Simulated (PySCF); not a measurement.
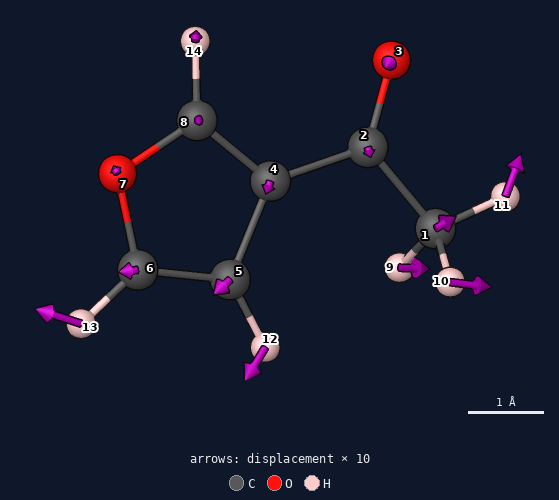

This is a relaxation of C6H6O2. The starting structure is drawn; purple arrows show the displacements, 10 times their true length. The two geometries are superimposed by the best rigid fit.

The picture is a ball-and-stick view, seen at a tilt.

The start comes from GFN2-xTB.

Level of theory: PBE0-D3(BJ)/def2-SVP geometry optimisation, gas phase in PySCF 2.14.0, density-fitted response routines. 

### Which element moves most?

Hydrogen: up to 0.072 Å, against 0.037 Å for carbon.

### What happened in the run?

H13 moves most after the best rigid fit: 0.072 Å. By element the largest moves are H 0.072 Å, C 0.037 Å, O 0.025 Å. Some distances before and after: C5–H12 1.070 → 1.088 Å, C1–H10 1.088 → 1.102 Å, C2–C4 1.468 → 1.479 Å, C4–C5 1.427 → 1.438 Å. Over 6 geometry steps the energy falls by 3.80 kJ/mol. Largest force component: 0.54 eV/Å at the start, 0.0041 eV/Å at the end. The run took of the order of 50 core-seconds on a shared host.
